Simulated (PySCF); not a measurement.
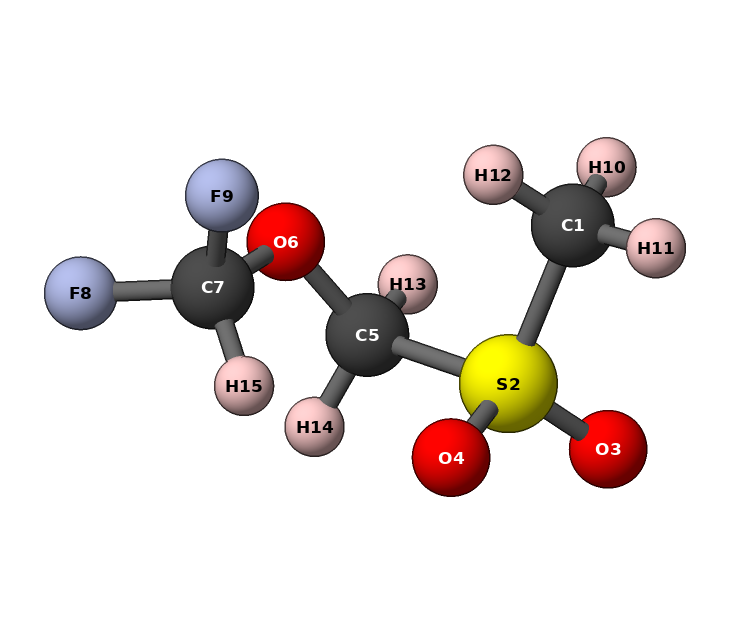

Geometry: an image of a reaction path computed with GFN2-xTB, not a minimum. Level of theory: GIAO PBE0/pcSseg-1 NMR shielding, non-relativistic, gas phase (PySCF 2.14.0). Principal shieldings σ11 ≤ σ22 ≤ σ33, span Ω = σ33 − σ11, skew κ = 3(σiso − σ22)/Ω.

Give the shielding tensors of the O atoms.

```
atom    σ11    σ22    σ33   σiso      Ω      κ
  O3   58.4   94.6  201.3  118.1  142.9   0.49
  O4   57.9  121.0  182.8  120.6  124.9  −0.01
  O6  148.0  244.5  285.9  226.1  137.9  −0.40
```

Shieldings and span in ppm.

The PBE0/pcSseg-1 NMR shielding run behind this (15 atoms in its input) took 27 s on one thread of Intel Xeon Platinum 8375C, with a peak memory of 0.91 GiB. The host was shared, so the time is rough.
